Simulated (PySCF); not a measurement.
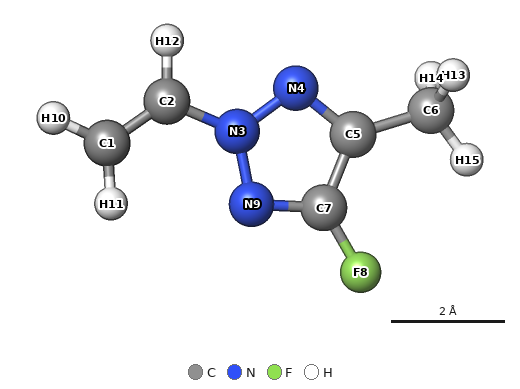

*The structure (ball-and-stick view, seen at a tilt; atoms are numbered from 1 in the order of the input).*

C$_{5}$H$_{6}$FN$_{3}$: excited-state calculation

The run: excited-state calculation of C$_{5}$H$_{6}$FN$_{3}$. Method and program: TDDFT PBE0/pcSseg-1, vertical, gas phase, core orbitals frozen in the response (PySCF 2.14.0).

The run did not end well. The geometry comes from this level: GFN2-xTB.

### Input file
```
{"job": {"kind": "uv", "xc": "PBE0", "basis": "pcSseg-1", "nstates": 25, "ntriplets": 2, "tda": false, "scf": {"diis": false, "max_cycle": 76}}, "charge": 0, "multiplicity": 1}
C     -3.152972    -0.231726     0.246355
C     -2.096200     0.552322     0.106427
N     -0.794720     0.079040     0.143761
N      0.238462     0.885989     0.002166
C      1.314672     0.118608     0.086851
C      2.711789     0.601484    -0.016590
C      0.836900    -1.192548     0.286860
F      1.554708    -2.297137     0.428801
N     -0.480559    -1.190553     0.318901
H     -4.148659     0.168257     0.212159
H     -3.035893    -1.290089     0.396254
H     -2.135889     1.619708    -0.046350
H      2.913128     1.334711     0.762275
H      2.871194     1.083486    -0.979427
H      3.399626    -0.233562     0.087197
```

The first line tells a small driver script what to run in PySCF; the rest is the geometry in Å.

Run as:
```bash
OMP_NUM_THREADS=1 python <driver script> task.json out
```

### The program's output
```
final grid: 132856 points
cycle   1  E = -457.5359882077  dE =  1.839e+00  |g| = 6.748e-01  |ddm| = 3.736e+00
cycle   2  E = -457.4227076693  dE =  1.133e-01  |g| = 1.030e+00  |ddm| = 1.133e+00
cycle   3  E = -457.0549049875  dE =  3.678e-01  |g| = 1.660e+00  |ddm| = 1.789e+00
cycle   4  E = -455.6810390875  dE =  1.374e+00  |g| = 3.153e+00  |ddm| = 3.227e+00
cycle   5  E = -448.5533874508  dE =  7.128e+00  |g| = 5.543e+00  |ddm| = 1.074e+01
cycle   6  E = -369.3666929332  dE =  7.919e+01  |g| = 1.691e+01  |ddm| = 3.391e+01
cycle   7  E = -242.6330072007  dE =  1.267e+02  |g| = 2.255e+01  |ddm| = 4.245e+01
cycle   8  E = -218.6925676816  dE =  2.394e+01  |g| = 2.240e+01  |ddm| = 3.689e+01
cycle   9  E = -47.5077931231  dE =  1.712e+02  |g| = 2.668e+01  |ddm| = 2.967e+01
cycle  10  E = -92.1680340661  dE = -4.466e+01  |g| = 2.760e+01  |ddm| = 2.811e+01
[... 56 cycles left out ...]
cycle  67  E = -60.5799510539  dE = -1.277e+02  |g| = 2.531e+01  |ddm| = 2.699e+01
cycle  68  E = 67.1400323192  dE =  1.277e+02  |g| = 2.865e+01  |ddm| = 2.699e+01
cycle  69  E = -60.5799510539  dE = -1.277e+02  |g| = 2.531e+01  |ddm| = 2.699e+01
cycle  70  E = 67.1400323192  dE =  1.277e+02  |g| = 2.865e+01  |ddm| = 2.699e+01
cycle  71  E = -60.5799510539  dE = -1.277e+02  |g| = 2.531e+01  |ddm| = 2.699e+01
cycle  72  E = 67.1400323192  dE =  1.277e+02  |g| = 2.865e+01  |ddm| = 2.699e+01
cycle  73  E = -60.5799510539  dE = -1.277e+02  |g| = 2.531e+01  |ddm| = 2.699e+01
cycle  74  E = 67.1400323192  dE =  1.277e+02  |g| = 2.865e+01  |ddm| = 2.699e+01
cycle  75  E = -60.5799510539  dE = -1.277e+02  |g| = 2.531e+01  |ddm| = 2.699e+01
cycle  76  E = 67.1400323192  dE =  1.277e+02  |g| = 2.865e+01  |ddm| = 2.699e+01
SCF not converged, last energy = 67.1400323192
```

### What the run reported

| quantity | value |
| --- | --- |
| outcome | not converged |
| total energy | 67.140032 hartree |
| HOMO | −118.76 eV |
| LUMO | −118.43 eV |
| dipole moment | 658.28 D |
| hardware | 1 CPU thread, shared host |
| wall time | 56 s |
| peak memory | 0.73 GiB |

Some settings of this run were drawn to be unusual or wrong. The run did not converge. At least one of its steps failed, so the values that rest on that step are not results.

Hardware used: one thread of AMD EPYC 9R14. The machine was shared with other jobs.
